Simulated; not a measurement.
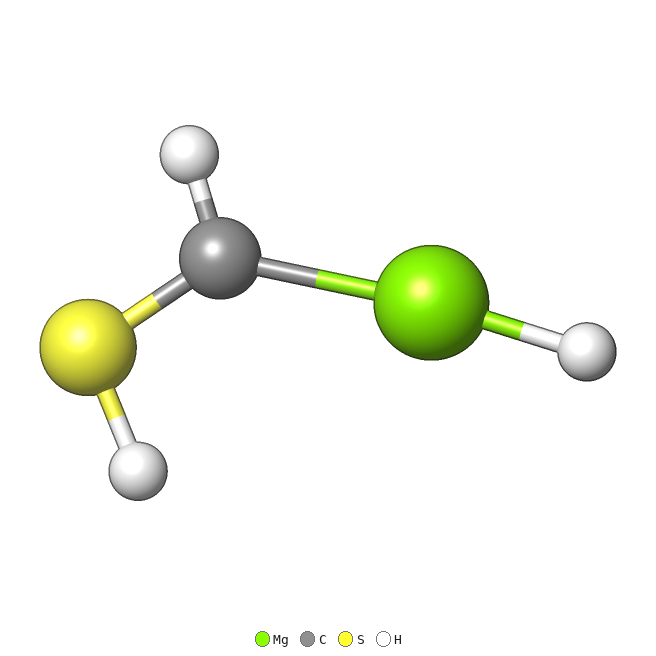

The species has charge +1 and is a spin singlet. Computed geometry: PBE0-D4/def2-TZVP optimisation. No frequency run is at hand to confirm it as a minimum. Level of theory: RKS PBE0-D4/def2-TZVPP.

Computed properties:

The species is CH₃MgS⁺.
- HOMO energy (Kohn–Sham orbital): −12.12 eV
- LUMO energy (Kohn–Sham orbital): −8.72 eV
- HOMO–LUMO gap: 3.40 eV

The PBE0-D4/def2-TZVPP run behind this (6 atoms in its input) needed 2 s of wall time on 2 threads of Arm Neoverse V1. The host was shared, so the time is rough. The program was a development build.
